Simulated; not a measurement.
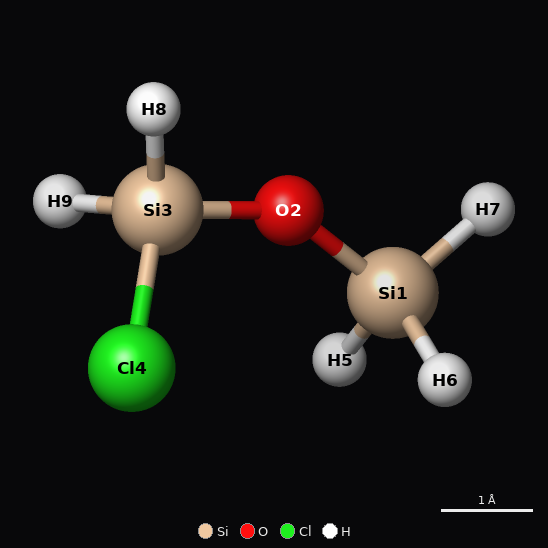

The view is orthographic, and the bar gives the scale. The geometry was computed by an optimisation with PBE0-D4/def2-TZVP. No frequency run is at hand to confirm it as a minimum.

Reconstruct the coordinates (Å) as seen: x to the right, y up, z towards the viewer, origin at the mean of the atomic positions.

```xyz
9
ClH5OSi2
Si   1.33  -0.36  -0.77
O    0.17   0.55  -0.03
Si  -1.28   0.56   0.69
Cl  -1.56  -1.20   1.72
H    0.74  -1.10  -1.91
H    1.90  -1.33   0.20
H    2.38   0.56  -1.25
H   -1.32   1.67   1.66
H   -2.36   0.65  -0.32
```

Time and hardware: the calculation behind this (9 atoms in its input) took 53 s on 4 threads (processor not recorded). The program was a development build.
